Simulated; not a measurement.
# Simulated STM of Cu(110)-(2x1)-S, longbridge site, part 2 of 3

Wanted: filled- and empty-state images of Cu(110)-(2x1)-S, longbridge site.

Plane-wave DFT, PBE, built-in PAW (the session's first sound run).

So far, work function, upper face (eV): step 2 (relaxing the slab) 5.11.

## (3) Images and spectra

This step: plane-wave DFT, PBE, built-in PAW; Tersoff-Hamann images.

In the Tersoff-Hamann model the current follows the density of the states between the Fermi level and the bias, at the tip's place. That density is a faint tail, so the mesh is dense, empty bands are added and converged tightly, and narrow windows give the spectrum.

input.yaml

```yaml
crystal:
  lattice:
    - [3.61, 0.0, 0.0]
    - [0.0, 5.1053109602, 0.0]
    - [0.0, 0.0, 23.7126537985]
  atoms:
    - { symbol: Cu, position: [0.0, 0.0, 0.3584584025] }
    - { symbol: Cu, position: [0.0, 0.5, 0.3584584025] }
    - { symbol: Cu, position: [0.5, 0.25, 0.4122831558] }
    - { symbol: Cu, position: [0.5, 0.75, 0.4122831558] }
    - { symbol: Cu, position: [0.0, 0.0, 0.4649278129] }
    - { symbol: Cu, position: [0.0, 0.5, 0.4669798812] }
    - { symbol: Cu, position: [0.5, 0.2510512076, 0.5211201426] }
    - { symbol: Cu, position: [0.5, 0.7489487924, 0.5211201426] }
    - { symbol: Cu, position: [0.0, 0.0, 0.5721224942] }
    - { symbol: Cu, position: [0.0, 0.5, 0.573185462] }
    - { symbol: S, position: [0.5, 0.0, 0.6200621437] }
kpoints:
  mp_grid: { grid: [16, 12, 1] }
hamiltonian:
  xc: pbe
scf:
  occupations: { method: fermi_dirac, width: 0.05 }
  convergence: { dr2_threshold: 1.0e-09 }
  n_extra_bands: 23
efield:
  axis: 3
  dipole_correction: true
  ramp_position: 0.97
  ramp_width: 0.06
output:
  band_densities:
    - { e_range: [-0.3, 0] }
    - { e_range: [-1.0, 0] }
    - { e_range: [-2.0, 0] }
    - { e_range: [0, 0.3] }
    - { e_range: [0, 1.0] }
    - { e_range: [0, 2.0] }
    - { e_range: [-2.0, -1.8] }
    - { e_range: [-1.8, -1.6] }
    - { e_range: [-1.6, -1.4] }
    - { e_range: [-1.4, -1.2] }
    - { e_range: [-1.2, -1.0] }
    - { e_range: [-1.0, -0.8] }
    - { e_range: [-0.8, -0.6] }
    - { e_range: [-0.6, -0.4] }
    - { e_range: [-0.4, -0.2] }
    - { e_range: [-0.2, 0.0] }
    - { e_range: [0.0, 0.2] }
    - { e_range: [0.2, 0.4] }
    - { e_range: [0.4, 0.6] }
    - { e_range: [0.6, 0.8] }
    - { e_range: [0.8, 1.0] }
    - { e_range: [1.0, 1.2] }
    - { e_range: [1.2, 1.4] }
    - { e_range: [1.4, 1.6] }
    - { e_range: [1.6, 1.8] }
    - { e_range: [1.8, 2.0] }
  band_residual_tolerance: 0.0001
  dos: { projected: true, e_range: [-5, 4] }
  write_potential: true
  write_density: true
  volumetric_format: npy
```

On the command line:

```sh
dft run input.yaml --threads 4 --pin off --max-ram 6144MiB --backend cpu --events-out ev --progress --plain --runs-dir out
```

Numbers of over 12 decimals in the logs are rounded to 6 here.

Log:

```text
[...]
Crystal: 11 atoms, lattice volume = 437.028 Å³
Basis set: ecut = 420 eV, 8559 PW (Γ)
Bands: 121, of which v1, the nominal top of the filled ones, is band 98 counted from 1 (97 counted from 0)
Symmetry: 4 space group operations
[...]
k-points: 63 of 192
[...]
SCF iter   1: F=—  HF=-67151.071353 eV  |F-HF|=—  |Δ(HF+E_count)|=         —  Δρ=3.18e-3  dr2=6.46e-2  ethr=1.77e-3  p=-0.089 e·Å  D=-3.67e-2 V/Å  ΔV_dip=0.87 eV  dr2_dipole=3.19e-3  V_vac-E_F(+/−)=5.04/4.17 eV  ⟨swp⟩=8.0  Hψ=33385  notcnv=0  defer=584
[...]
SCF iter  14: F=-67151.084197 eV  HF=-67151.084197 eV  |F-HF|=5.53e-10  |Δ(HF+E_count)|=   1.01e-8  Δρ=2.09e-7  dr2=1.72e-10  ethr=1.00e-12  p=-0.090 e·Å  D=-3.74e-2 V/Å  ΔV_dip=0.89 eV  dr2_dipole=5.58e-12  V_vac-E_F(+/−)=5.13/4.24 eV  ⟨swp⟩=5.4  Hψ=19405  notcnv=0
SCF 1 converged in 14 iterations: F = -67151.084197 eV  dr2 = 1.72e-10
[...]
SCF converged after 14 iterations
Free energy (F): -67151.084197 eV
[...]
Internal energy: -67151.052369 eV  (E = F + TS)
E sigma→0 (E₀):  -67151.068283 eV
Entropy (-TS):   -0.031827 eV (-2.893 meV/atom)
Fermi energy:    1.626237 eV
Dipole field:    D = -0.037407 V/Å  (p = -0.090343 e·Å, saw-weighted, corrected)
Work function:   Φ+ = 5.1298 eV   Φ− = 4.2428 eV
[...]
--- Band table (eV; the first three rows and the last of 63) ---
  k-point 0: bands = [... 94 lower, 0.4896, 1.3717, 1.3820, 1.6449, 1.9237, 2.3396, 2.8997, 3.3387, ... 19 higher]
  k-point 1: bands = [... 94 lower, 0.5061, 1.0349, 1.4006, 1.5167, 2.1449, 2.3993, 2.9454, 3.6635, ... 19 higher]
  k-point 2: bands = [... 94 lower, 0.5257, 0.6087, 1.2145, 1.4710, 1.9800, 2.8426, 3.4942, 3.8328, ... 19 higher]
  k-point 62: bands = [... 94 lower, 0.4070, 0.7141, 0.9020, 1.0752, 1.3828, 1.8818, 2.4067, 3.0305, ... 19 higher]
--- Band densities, each state counted as filled ---
  window                                       electrons  max residual (eV)  cut levels
  e_range: [-0.3, 0]                            1.156250             3.6e-6           0
  e_range: [-1, 0]                              4.302083             3.6e-6           0
  e_range: [-2, 0]                             34.135417             3.6e-6           0
  e_range: [0, 0.3]                             1.104167             4.9e-5           0
  e_range: [0, 1]                               3.552083             4.9e-5           0
  e_range: [0, 2]                               6.708333             4.9e-5           0
  e_range: [-2, -1.8]                           7.791667             1.9e-6           0
  e_range: [-1.8, -1.6]                         9.437500             2.4e-6           0
  e_range: [-1.6, -1.4]                         8.833333             2.2e-6           0
  e_range: [-1.4, -1.2]                         1.989583             2.1e-6           0
  e_range: [-1.2, -1]                           1.781250             2.6e-6           0
  e_range: [-1, -0.8]                           1.052083             2.2e-6           0
  e_range: [-0.8, -0.6]                         0.833333             2.3e-6           0
  e_range: [-0.6, -0.4]                         0.802083             2.5e-6           0
  e_range: [-0.4, -0.2]                         0.864583             2.6e-6           0
  e_range: [-0.2, 0]                            0.750000             3.6e-6           0
  e_range: [0, 0.2]                             0.708333             3.5e-5           0
  e_range: [0.2, 0.4]                           0.875000             4.9e-5           0
  e_range: [0.4, 0.6]                           0.864583             4.9e-5           0
  e_range: [0.6, 0.8]                           0.395833             4.0e-5           0
  e_range: [0.8, 1]                             0.708333             4.3e-5           0
  e_range: [1, 1.2]                             0.312500             4.7e-5           0
  e_range: [1.2, 1.4]                           0.802083             4.9e-5           0
  e_range: [1.4, 1.6]                           0.593750             4.9e-5           0
  e_range: [1.6, 1.8]                           0.822917             4.9e-5           0
  e_range: [1.8, 2]                             0.625000             4.9e-5           0
```

The job ended after 5.6 min (4 threads of Arm Neoverse N1, shared host; peak memory 3.6 GiB; 22 min of CPU time).

This step gave:

```yaml
energy_at_zero_smearing: -67151.0683 eV
work_function_upper_face: 5.130 eV
dipole_along_the_normal: -0.09034 e·Å
decay_constant_at_minus_0p3_v: 1.243 Å⁻¹
decay_constant_at_minus_1_v: 1.324 Å⁻¹
decay_constant_at_minus_2_v: 1.368 Å⁻¹
decay_constant_at_plus_0p3_v: 1.235 Å⁻¹
decay_constant_at_plus_1_v: 1.168 Å⁻¹
decay_constant_at_plus_2_v: 1.084 Å⁻¹
step_between_the_vacuum_levels: 0.8870 eV
```

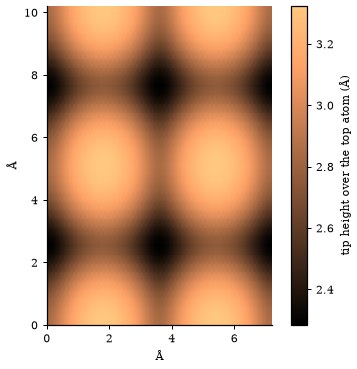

Tip height over the top atom over a1 and a2. Constant current at the density 8.657e-06 e/Å^3, sample bias +0.3 V. The cell is repeated, with its origin at the lower left corner.

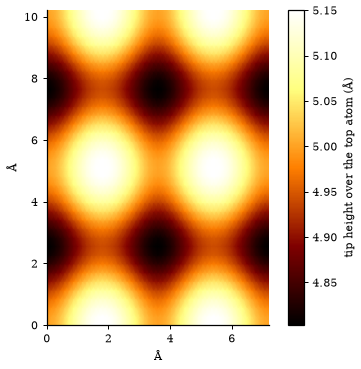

Tip height over the top atom over a1 and a2. Constant current at the density 6.199e-08 e/Å^3, sample bias +0.3 V. The cell is repeated, with its origin at the lower left corner.

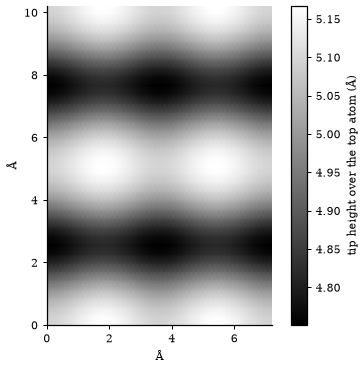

Tip height over the top atom over a1 and a2. Constant current at the density 6.246e-07 e/Å^3, sample bias +1 V. The cell is repeated, with its origin at the lower left corner.

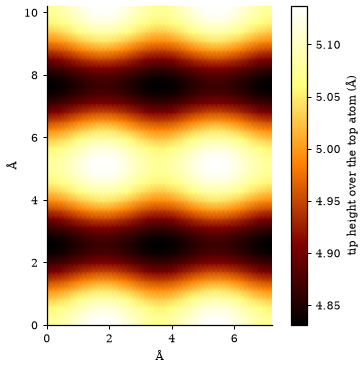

Tip height over the top atom over a1 and a2. Constant current at the density 1.904e-06 e/Å^3, sample bias +2 V. The cell is repeated, with its origin at the lower left corner.

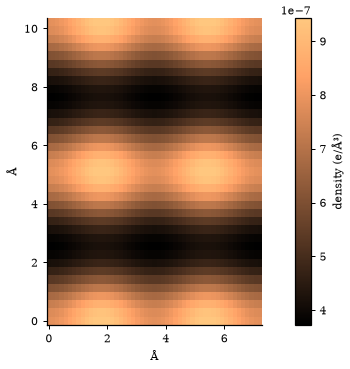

Density over a1 and a2. Constant height 5 Å over the top atom, sample bias +1 V. The cell is repeated, with its origin at the lower left corner.

Local density of states 4 A over the top atom against energy, zero at the Fermi level; values in e/(Å³ eV):

| energy (eV) | mean over the cell | over S (atom 11) | over Cu (atom 9) |
| --- | --- | --- | --- |
| -1.90 | 9.6e-7 | 2.1e-6 | 9.7e-7 |
| -1.70 | 6.0e-7 | 1.2e-6 | 4.9e-7 |
| -1.50 | 1.3e-6 | 2.3e-6 | 9.3e-7 |
| -1.30 | 1.1e-6 | 1.6e-6 | 6.8e-7 |
| -1.10 | 3.6e-6 | 8.0e-6 | 4.3e-6 |
| -0.90 | 2.5e-6 | 5.1e-6 | 3.3e-6 |
| -0.70 | 3.0e-6 | 6.0e-6 | 3.6e-6 |
| -0.50 | 1.9e-6 | 3.7e-6 | 2.6e-6 |
| -0.30 | 2.4e-6 | 4.0e-6 | 3.0e-6 |
| -0.10 | 2.9e-6 | 5.0e-6 | 3.2e-6 |
| 0.10 | 2.4e-6 | 4.6e-6 | 2.2e-6 |
| 0.30 | 1.0e-5 | 1.8e-5 | 1.4e-5 |
| 0.50 | 1.4e-5 | 2.6e-5 | 1.8e-5 |
| 0.70 | 2.7e-6 | 5.3e-6 | 3.2e-6 |
| 0.90 | 2.8e-6 | 5.7e-6 | 3.1e-6 |
| 1.10 | 9.9e-7 | 1.6e-6 | 1.5e-6 |
| 1.30 | 1.5e-5 | 2.4e-5 | 1.9e-5 |
| 1.50 | 1.2e-5 | 1.9e-5 | 1.4e-5 |
| 1.70 | 1.8e-5 | 2.3e-5 | 1.7e-5 |
| 1.90 | 4.9e-6 | 7.2e-6 | 4.8e-6 |

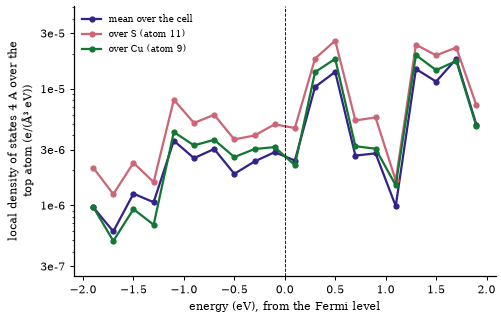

Local density of states 4 A over the top atom against energy.

States from -0.3 to 0 eV. Table of planar mean of the window's density by height over the top atom:

| height over the top atom (Å) | planar mean of the window's density (e/Å³) |
| --- | --- |
| 1.50 | 4.4e-4 |
| 1.75 | 2.2e-4 |
| 2.00 | 1.1e-4 |
| 2.25 | 5.8e-5 |
| 2.50 | 3.0e-5 |
| 2.75 | 1.6e-5 |
| 3.00 | 8.6e-6 |
| 3.25 | 4.6e-6 |
| 3.50 | 2.4e-6 |
| 3.75 | 1.3e-6 |
| 4.00 | 7.0e-7 |
| 4.25 | 3.8e-7 |
| 4.50 | 2.0e-7 |
| 4.75 | 1.1e-7 |
| 5.00 | 6.0e-8 |
| 5.25 | 3.2e-8 |
| 5.50 | 1.8e-8 |
| 5.75 | 9.6e-9 |
| 6.00 | 5.2e-9 |
| 6.25 | 2.9e-9 |
| 6.50 | 1.6e-9 |
| 6.75 | 8.9e-10 |
| 7.00 | 5.1e-10 |
| 7.25 | 3.0e-10 |

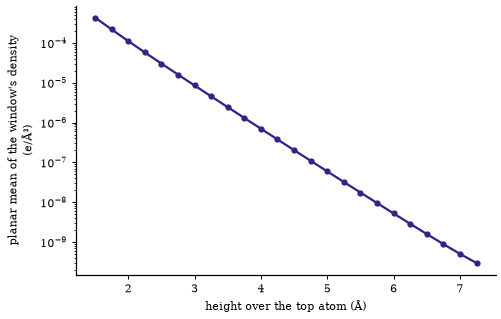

Planar mean of the window's density, plotted against height over the top atom.

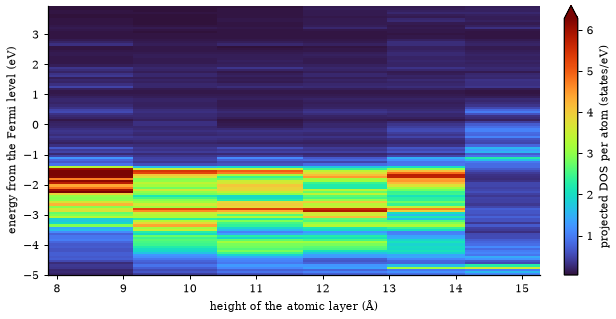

Projected DOS per atom over height of the atomic layer and energy from the Fermi level. Layers: Cu2 Cu2 Cu2 Cu2 Cu2 S from below.

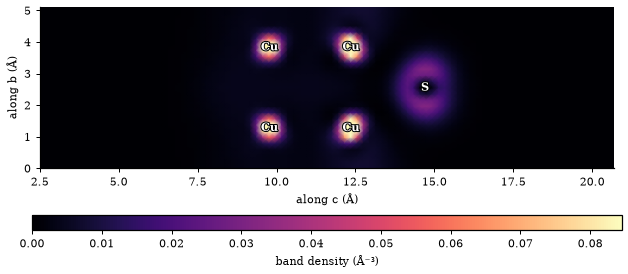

Band density in the cb plane at fractional x = 0.500, with atoms of Cu and S within 0.2 Å of it. The map starts off the cell's origin, so that atoms lie inside it. The far vacuum is left out of the map.

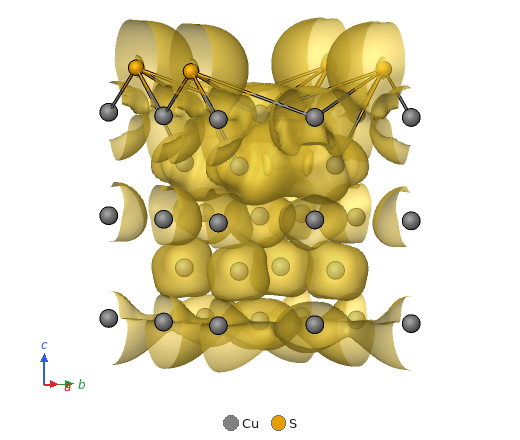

Surface of band density = 0.0047 Å⁻³, which holds about 70 % of the integral of its size. 2×1×1 cells are drawn.

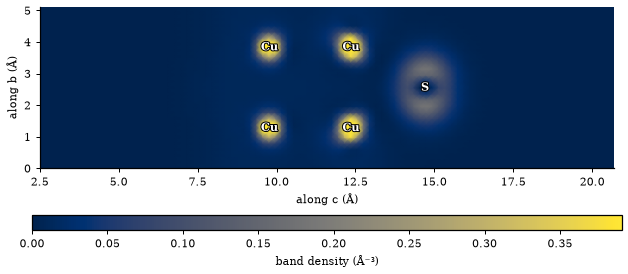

Band density in the cb plane at fractional x = 0.500, with atoms of Cu and S within 0.2 Å of it. The map starts off the cell's origin, so that atoms lie inside it. The far vacuum is left out of the map.

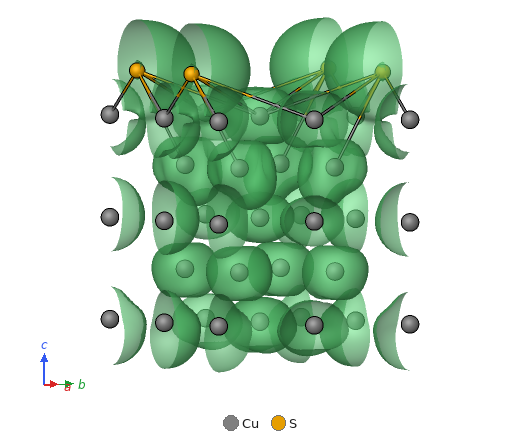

Surface of band density = 0.019 Å⁻³, which holds about 70 % of the integral of its size. 2×1×1 cells are drawn.

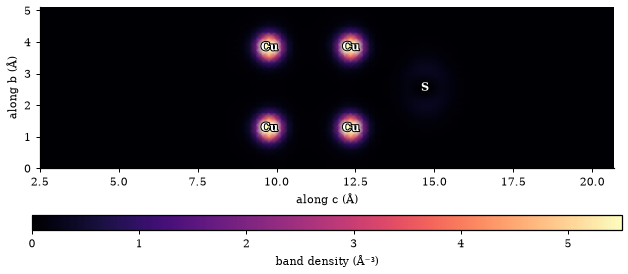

Band density in the cb plane at fractional x = 0.500, with atoms of Cu and S within 0.2 Å of it. The map starts off the cell's origin, so that atoms lie inside it. The far vacuum is left out of the map.

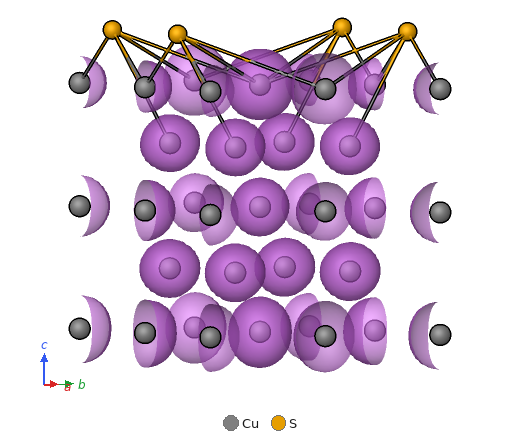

Surface of band density = 0.56 Å⁻³, which holds about 70 % of the integral of its size. 2×1×1 cells are drawn.

By hand: a state at energy E under a flat barrier decays with κ = 0.512 √(barrier in eV) Å⁻¹. For the window at +0.3 V the mean barrier is 5.13 − (+0.15) = 4.98 eV, so κ = 1.14 Å⁻¹ for states at the zone centre; the fit gives 1.24 Å⁻¹. It is larger, as for states with momentum along the surface, which decay faster.

Over the biases and setpoints the corrugation runs from 0.29 to 1.1 Å.

## (4) A changed input

A run with a changed input: it repeats the earlier run that gave the images with kpoints.mp_grid.grid from [16, 12, 1] to [4, 3, 1]; its output block differs too.

input.yaml, the sections that differ from step 3:

```yaml
kpoints:
  mp_grid: { grid: [4, 3, 1] }
output:
  band_densities: [{ e_range: [-1.0, 0] }, { e_range: [0, 1.0] }]
  write_potential: true
  write_density: true
  volumetric_format: npy
# crystal, hamiltonian, scf, efield: as in step 3
```

Log:

```text
[...]
Crystal: 11 atoms, lattice volume = 437.028 Å³
Basis set: ecut = 420 eV, 8559 PW (Γ)
Bands: 121, of which v1, the nominal top of the filled ones, is band 98 counted from 1 (97 counted from 0)
Symmetry: 4 space group operations
[...]
k-points: 6 of 12
[...]
SCF iter   1: F=—  HF=-67150.955819 eV  |F-HF|=—  |Δ(HF+E_count)|=         —  Δρ=3.99e-3  dr2=1.42e-1  ethr=1.77e-3  p=-0.089 e·Å  D=-3.67e-2 V/Å  ΔV_dip=0.87 eV  dr2_dipole=1.02e-2  V_vac-E_F(+/−)=5.00/4.13 eV  ⟨swp⟩=8.3  Hψ=3188  notcnv=0  defer=50
[...]
SCF iter  17: F=-67150.964843 eV  HF=-67150.964843 eV  |F-HF|=4.96e-9  |Δ(HF+E_count)|=   4.67e-9  Δρ=1.86e-7  dr2=1.68e-10  ethr=1.00e-12  p=-0.092 e·Å  D=-3.83e-2 V/Å  ΔV_dip=0.91 eV  dr2_dipole=2.39e-13  V_vac-E_F(+/−)=5.15/4.24 eV  ⟨swp⟩=16.3  Hψ=3452  notcnv=0
SCF 1 converged in 17 iterations: F = -67150.964843 eV  dr2 = 1.68e-10
[...]
SCF converged after 17 iterations
Free energy (F): -67150.964843 eV
[...]
Internal energy: -67150.920489 eV  (E = F + TS)
E sigma→0 (E₀):  -67150.942666 eV
Entropy (-TS):   -0.044354 eV (-4.032 meV/atom)
Fermi energy:    1.631010 eV
Dipole field:    D = -0.038293 V/Å  (p = -0.092485 e·Å, saw-weighted, corrected)
Work function:   Φ+ = 5.1506 eV   Φ− = 4.2426 eV
[...]
--- Band table (eV; the first three rows and the last of 6) ---
  k-point 0: bands = [... 94 lower, 0.4691, 1.3421, 1.3816, 1.5918, 1.8672, 2.3109, 2.8491, 3.3334, ... 19 higher]
  k-point 1: bands = [... 94 lower, 0.2159, 0.3943, 0.7916, 1.5966, 1.9877, 3.0020, 3.8998, 5.3211, ... 19 higher]
  k-point 2: bands = [... 94 lower, 0.4356, 0.4480, 1.4910, 1.6754, 1.8097, 2.1632, 2.9215, 3.5782, ... 19 higher]
  k-point 5: bands = [... 94 lower, 0.4556, 0.6268, 0.7760, 1.1523, 1.3054, 1.9577, 2.1942, 3.1998, ... 19 higher]
--- Band densities, each state counted as filled ---
  window                                       electrons  max residual (eV)  cut levels
  e_range: [-1, 0]                              4.166667             2.6e-6           0
  e_range: [0, 1]                               3.333333             2.9e-5           0
```

It took 29 s on 4 threads; peak memory 1.4 GiB.

| quantity | this run | earlier run | difference |
| --- | --- | --- | --- |
| work function, upper face (eV) | 5.151 | 5.130 | 0.021 |
| work function, lower face (eV) | 4.243 | 4.243 | -1.6e-4 |
| dipole along the normal (e·Å) | -0.09248 | -0.09034 | -0.0021 |
| decay constant at -1 V (Å⁻¹) | 1.310 | 1.324 | -0.013 |
| corrugation at -1 V, setpoint from 3 Å (Å) | 0.9731 | 0.9731 | 3.3e-5 |
| decay constant at +1 V (Å⁻¹) | 1.198 | 1.168 | 0.030 |
| corrugation at +1 V, setpoint from 3 Å (Å) | 1.373 | 1.125 | 0.25 |

What moves beyond 0.01 in its unit (for the dipole 0.5 % and 5e-5 e·Å, for corrugations under 0.1 Å a tenth of their size): corrugation at +1 V, setpoint from 3 Å (+0.248 Å), dipole along the normal (-0.00214 e·Å), decay constant at +1 V (+0.0299 Å⁻¹), work function, upper face (+0.0209 eV) and decay constant at -1 V (-0.0134 Å⁻¹).

The change shows in the results, which are not taken further.

[end of part 2 of 3]

[Logs are printed without paths, hosts, clocks, repeated set-up lines and the standing remarks that a program may print on its own settings, such as how far it seeks lower states.]

[Hosts, paths, dates, database ids (printed as entryN), source tags and the programs' standing remarks are cut or masked in the printed files.]
